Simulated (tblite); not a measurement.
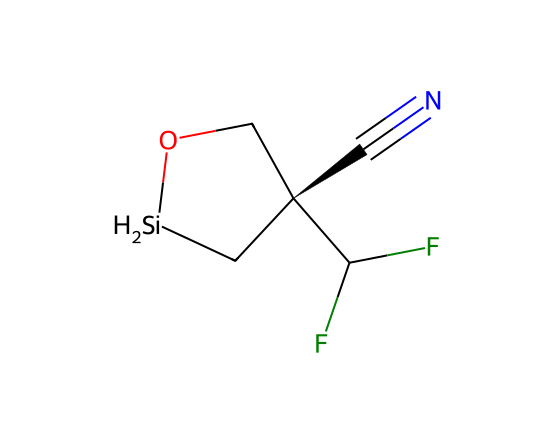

Source: calculation with tblite.

A structural formula.

**Write the SMILES.**

N#C[C@]1(C(F)F)CO[SiH2]C1

**What is the molecular formula?**

C5H7F2NOSi.

**An optimisation with GFN2-xTB gave a structure of which point group?**

C1.

Cost: the GFN2-xTB harmonic vibrations run behind this (17 atoms in its input) needed 1.2 s on one thread of Arm Neoverse N1, with a peak memory of 0.18 GiB. The host was shared, so the time is rough.
